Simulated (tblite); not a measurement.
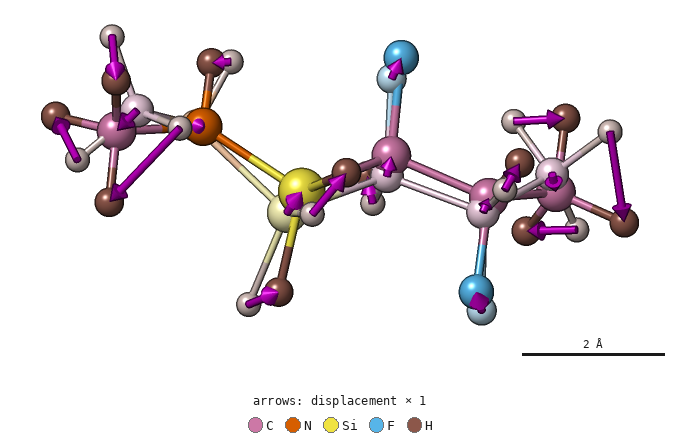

This is a relaxation of C4H11F2NSi. The starting structure is drawn faded, the final one solid; purple arrows show the displacements, at their true length. The two geometries are superimposed by the best rigid fit.

A ball-and-stick model, seen at a tilt.

Method: tblite, GFN2-xTB geometry optimisation, gas phase. 

Question: Which element moves most?

Answer: Hydrogen: up to 1.58 Å, against 0.50 Å for silicon.

Question: Describe the change and its energy.

Answer: An H atom moves most after the best rigid fit: 1.58 Å. Largest moves by element: H 1.58 Å, Si 0.50 Å, F 0.45 Å, C 0.45 Å, N 0.24 Å. Near-neighbour distances that change, for instance: N–Si 1.792 → 1.711 Å, C–Si 1.853 → 1.920 Å, H–N 1.059 → 1.010 Å, C–H 1.124 → 1.086 Å. Among the angles between lasting bonds that change: Si–N–H 106.7° → 119.0°, C–N–Si 113.0° → 122.7°, C–C–C 105.7° → 113.9°. Groups turn about C–C by about 50°. After 184 geometry steps the energy has fallen by 0.805 eV.

Cost: the GFN2-xTB geometry optimisation behind this (19 atoms in its input) took 7.1 s on one thread of Intel Xeon at 2.5 GHz, with a peak memory of 0.18 GiB. The host was shared with other jobs, which can slow a run.
